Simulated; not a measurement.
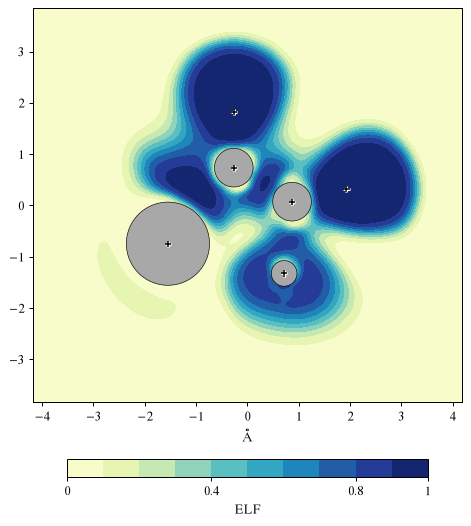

The electron localisation function on a plane through atoms (crosses mark nuclei in the plane; grey discs cover the cores).

Theory: isolated molecule in a Gaussian basis; Kohn-Sham density functional theory, functional PBE0.

Candidates:
A. C4H7NSi
B. C2H3AlF2
C. C2HPSi

Which candidate gave the map?

Candidate B: C2H3AlF2 on the plane of atoms F4, C2 and H7, which holds C, Al, F and H. C–C (1.31 Å): the ELF peaks at about 0.90 between the atoms: a short, multiple covalent bond. C–F (1.41 Å): the ELF peaks at about 0.80 between the atoms: a polar covalent bond.

Run times: 3 timed runs behind this (inputs of 5 to 13 atoms) needed 4.8 to 8.1 s of wall time each, on 1 to 2 threads of Intel Xeon 6975P-C (Granite Rapids). The hosts were shared, so the times are rough. The program was a development build.
